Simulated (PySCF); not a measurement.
System: C3H5As.

```xyz
9

C    -1.8337   -0.1352   -0.7195
C    -0.8409   -0.3976   -0.1021
C     0.3717   -0.6718    0.6216
As    1.7461    0.7630    0.3894
H    -2.7139    0.0721   -1.2514
H     0.1593   -0.7675    1.6925
H     0.8084   -1.6173    0.2806
H     1.5451    0.8733   -1.0935
H     0.7713    1.8870    0.5844
```

Geometry: GFN2-xTB.

These are results of wB97X-D/def2-SVPD, SCF density, gas phase (PySCF 2.14.0), not measurements.

Predict the electron density and electron localisation function between the atoms.

C–C (1.20 Å): ρ is about 2.7 e/Å³ halfway; the ELF peaks at about 0.80 between the atoms; a multiple bond.
C–As (2.00 Å): the density is about 0.87 e/Å³ at the midpoint; the ELF peaks at about 0.95 between the atoms; a covalent bond.
C–H (1.05 Å): the density is about 2.1 e/Å³ at the midpoint; the ELF climbs to about 1 towards the hydrogen, as it does in any bond to H: a covalent bond by its length.

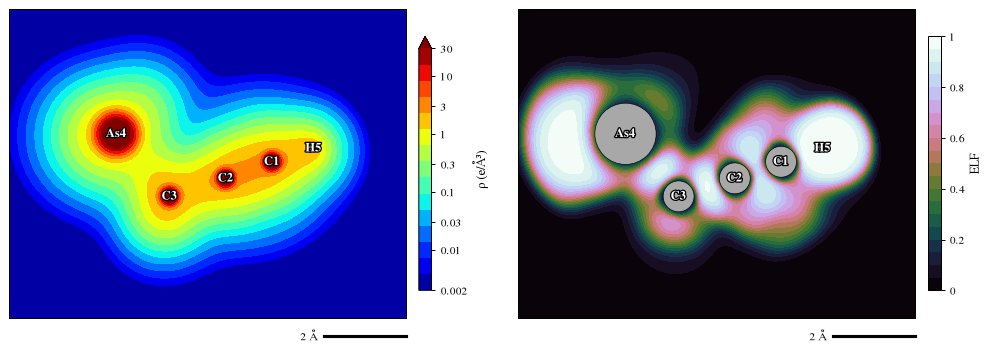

Computed electron density and electron localisation function on the plane of atoms C2, C3 and As4, in this order. Grey discs cover the atomic cores in the ELF map. 

The TDDFT wB97X-D/def2-SVPD run behind this (9 atoms in its input) took 29 s of wall time on one thread of Arm Neoverse N1, with a peak memory of 0.55 GiB. The host was shared with other jobs.
